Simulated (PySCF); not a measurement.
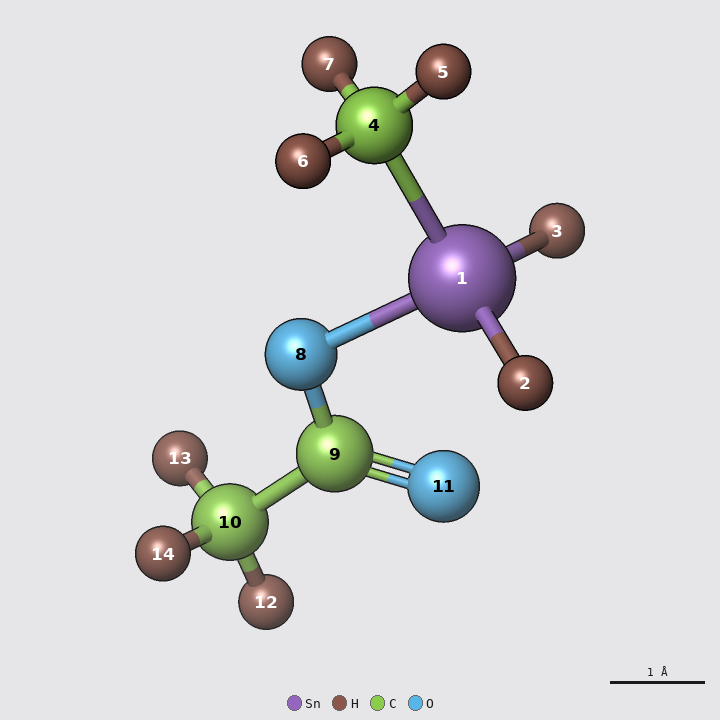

The atoms are numbered. Computed geometry: PBE0-D3(BJ)/def2-SVP optimisation. No frequency run is at hand to confirm it as a minimum.

Give the bond lengths.

| bond | length (Å) |
| --- | --- |
| Sn1–H2 | 1.707 |
| Sn1–H3 | 1.707 |
| Sn1–C4 | 2.143 |
| Sn1–O8 | 2.083 |
| C4–H5 | 1.099 |
| C4–H6 | 1.099 |
| C4–H7 | 1.099 |
| O8–C9 | 1.309 |
| C9–C10 | 1.501 |
| C9–O11 | 1.221 |
| C10–H12 | 1.095 |
| C10–H13 | 1.100 |
| C10–H14 | 1.100 |

Run time: the PBE0-D3(BJ)/def2-SVP geometry optimisation behind this (14 atoms in its input) needed 3.1 min on one thread of AMD EPYC, with a peak memory of 0.52 GiB. The host was shared, so the time is rough.
